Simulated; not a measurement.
# Calculations on BClF3

Part 1: Relaxation

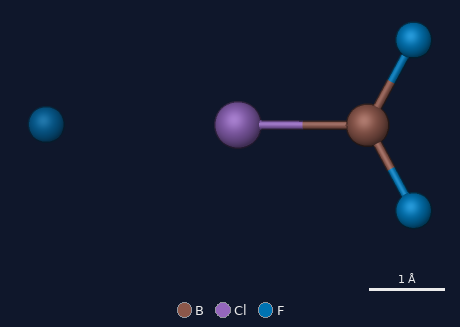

Starting structure of BClF₃ (multiplicity 2). Style: ball-and-stick. Shown at a tilt.

The run was meant to prepare an end point of a later path (reaction) calculation, from a guessed geometry; whether the relaxed structure still is that end point isn't judged here.

Computed with UKS PBE/def2-SVP.

Input
```yaml
crystal:
  periodic: [false, false, false]
  atoms:
    - { symbol: B, position_ang: [0.0, -0.000433, -0.068657] }
    - { symbol: Cl, position_ang: [0.0, -0.000108, 1.752884] }
    - { symbol: F, position_ang: [1.146064, 0.000218, -0.715735] }
    - { symbol: F, position_ang: [-1.146064, 0.000218, -0.715735] }
    - { symbol: F, position_ang: [0.0, 0.000106, 4.447244] }
magnetization:
  spin_polarized: true
  initial_magnetization: 1
basis:
  gaussian: { orbitals: def2-SVP }
hamiltonian:
  xc: pbe
relax:
  f_tol: 0.03
  max_steps: 50
```

Launched with:
```bash
dft run input.yaml --threads 2 --pin off --max-ram 3072MiB --backend cpu --events-out ev --progress --plain --runs-dir out
```

What does the optimiser find from here?

After 27 accepted moves (29 points after the start) the energy has fallen by 51.9 kcal/mol. The largest force component goes from 1.2 to 0.018 eV/Å. The line search rejected the trial steps at points 2, 24 of the run, counted from 0. The atom that moves furthest after the best rigid fit is F5 (2.70 Å). Largest moves by element: F 2.70 Å, Cl 1.96 Å, B 0.81 Å. Near-neighbour distances that change, for instance: B1–F5 4.516 → 1.336 Å, B1–Cl2 1.822 → 2.860 Å, B1–F3 1.316 → 1.323 Å. New bonds form, among them: B1–F5 (4.52 → 1.34 Å). Bonds break, among them: B1–Cl2 (1.82 → 2.86 Å). The run took 87 s on 2 threads of Arm Neoverse V1 (shared host), peak memory 0.16 GiB.

Step by step:

```tsv
step	E − E(0), kcal/mol	largest force component, eV/Å	note
0	0.00	1.1536	
1	-0.82	0.7470	
2	0.69	1.3318	rejected
3	-1.32	0.2342	
4	-1.64	0.0998	
5	-1.65	0.0847	
6	-1.65	0.0450	
7	-1.67	0.0600	
8	-2.66	0.2359	
9	-3.91	0.3814	
10	-5.84	0.2323	
11	-7.21	0.4062	
12	-7.93	0.8366	
13	-9.29	0.7117	
14	-11.18	0.5637	
15	-12.88	0.2911	
16	-14.97	0.4333	
17	-18.10	0.6546	
18	-23.70	1.0666	
19	-34.67	1.5386	
20	-44.70	1.9096	
21	-47.05	1.1626	
22	-49.84	0.3229	
23	-50.14	0.2824	
24	-50.10	1.6280	rejected
25	-50.99	0.2524	
26	-51.50	0.1939	
27	-51.86	0.2688	
28	-51.91	0.1040	
29	-51.94	0.0178
```

The structure at the end:

```xyz
5

B     0.0000    0.4443    0.6109
Cl    0.0000   -1.8904    2.2631
F     1.1482    0.2990   -0.0291
F    -1.1482    0.2990   -0.0291
F     0.0000    0.8481    1.8842
```

After the run, drawn alike:

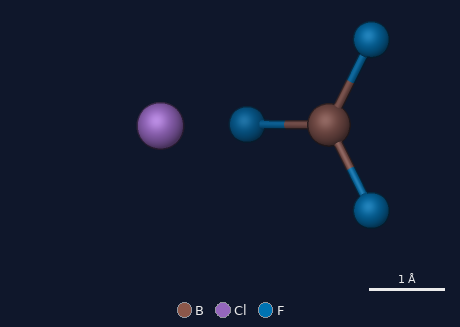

Limits of the set-up: the start holds two separate molecules, 2.7 Å apart at their closest, whose relative position is a soft coordinate and is computed without a dispersion correction.

Part 2: Relaxation

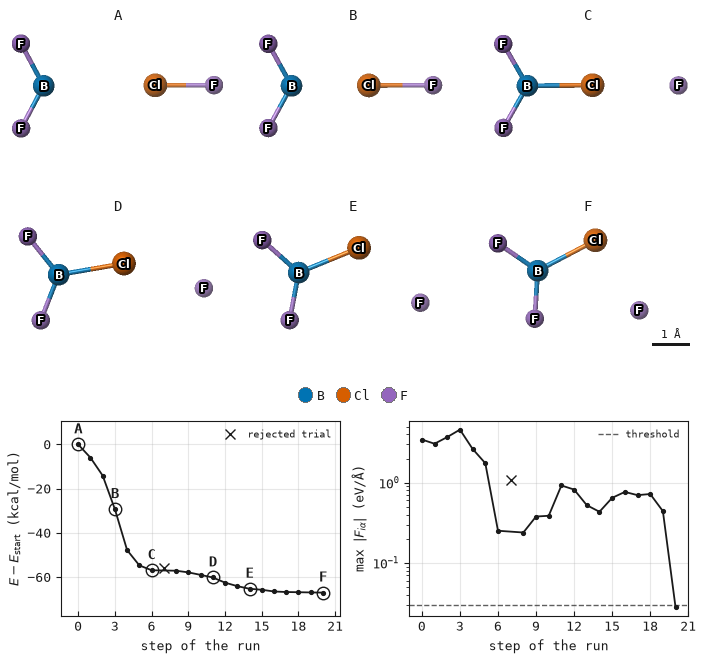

Frames of a relaxation of BClF3 (multiplicity 2), marked on the history of the run. Style: ball-and-stick. Shown face on.

The run was meant to prepare an end point of a later path (reaction) calculation, from a guessed geometry; whether the relaxed structure still is that end point isn't judged here.

These are results of UKS PBE/def2-SVP, not measurements. Settings: collinear spin; force threshold 0.03 eV/Å; at most 50 steps.

**Describe the path.**

The energy falls by 67.0 kcal/mol in 19 accepted moves (20 points after the start). Largest force component: 3.4 eV/Å at the start, 0.028 eV/Å at the end. The line search rejected the trial step at point 7 of the run, counted from 0. The largest move after the best rigid fit is that of an F atom, 1.53 Å. Largest moves by element: F 1.53 Å, Cl 1.28 Å, B 0.68 Å. Some distances before and after: B–Cl 3.047 → 1.777 Å, Cl–F 1.600 → 2.253 Å, B–F 1.310 → 1.319 Å. New bonds form, among them: B–Cl (3.05 → 1.78 Å). Bonds break, among them: Cl–F (1.60 → 2.25 Å). Bond angles that change, for instance: F–B–F 123.8° → 121.1°. From step 0 to 3: the Cl atom moves most (0.59 Å), energy −29.3 kcal/mol. From step 3 to 6: the Cl atom moves most (0.31 Å), energy −27.6 kcal/mol. From step 6 to 11: the Cl atom moves most (0.40 Å), energy −3.28 kcal/mol. From step 11 to 14: an F atom moves most (0.59 Å), energy −5.10 kcal/mol. From step 14 to 20: an F atom moves most (0.45 Å), energy −1.74 kcal/mol.

| step | E − E(0), kcal/mol | largest force component, eV/Å | note |
| --- | --- | --- | --- |
| 0 | 0.00 | 3.4476 |  |
| 1 | -5.95 | 3.0556 |  |
| 2 | -14.06 | 3.7007 |  |
| 3 | -29.26 | 4.5810 |  |
| 4 | -47.79 | 2.6327 |  |
| 5 | -54.68 | 1.7466 |  |
| 6 | -56.88 | 0.2514 |  |
| 7 | -55.66 | 1.0659 | rejected |
| 8 | -57.09 | 0.2388 |  |
| 9 | -57.84 | 0.3779 |  |
| 10 | -58.97 | 0.3863 |  |
| 11 | -60.15 | 0.9215 |  |
| 12 | -62.49 | 0.8201 |  |
| 13 | -64.06 | 0.5237 |  |
| 14 | -65.25 | 0.4332 |  |
| 15 | -65.70 | 0.6462 |  |
| 16 | -66.48 | 0.7661 |  |
| 17 | -66.72 | 0.6983 |  |
| 18 | -66.81 | 0.7215 |  |
| 19 | -66.91 | 0.4416 |  |
| 20 | -66.99 | 0.0278 |  |

Limits of the set-up: the start holds two separate molecules, 3.0 Å apart at their closest, whose relative position is a soft coordinate and is computed without a dispersion correction.

Part 3: Path

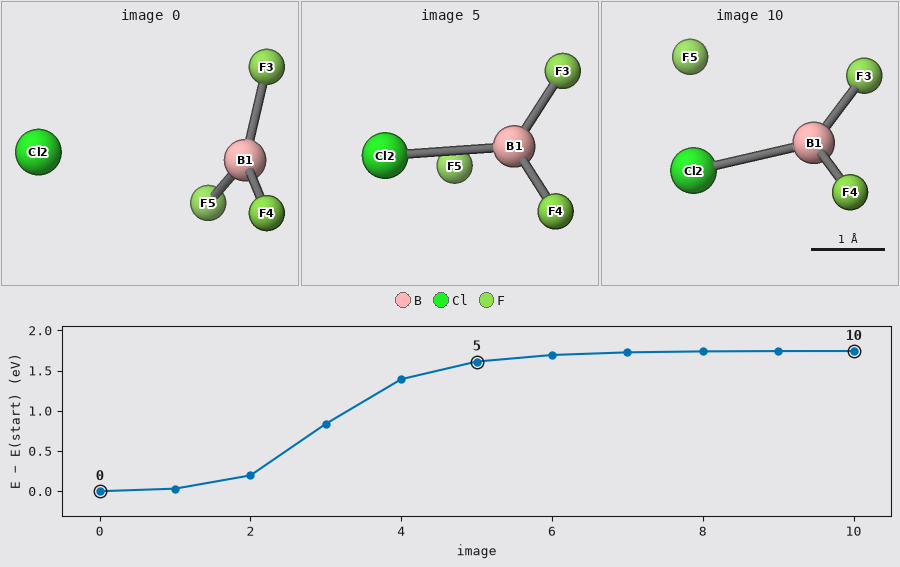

A search for the minimum-energy path of BClF3 (multiplicity 2), made up at the start of BF3 and Cl by the nudged elastic band. Images are numbered from 0 (start) to 10 (end). Style: ball-and-stick. Shown at a tilt.

The calculation used UKS PBE/def2-SVP. Run with 9 movable images; climbing image; force threshold 0.05 eV/Å; iteration limit 60; starting path through a guess of the saddle point.

**Read off the barrier and say what moves.**

No barrier shows: the energy is highest at the end, and the end lies 1.74 eV above the start. Breaking: B1–F5 (1.34 → 2.98 Å). Forming: B1–Cl2 (2.86 → 1.78 Å). The band converged in 45 iterations. The largest component of the band force went from 23 to 0.047 eV/Å.

Limits of the set-up: the start holds two separate molecules, 2.8 Å apart at their closest, whose relative position is a soft coordinate and is computed without a dispersion correction.

The run took 10 min on 2 threads of Arm Neoverse V1 (shared host), peak memory 0.17 GiB.
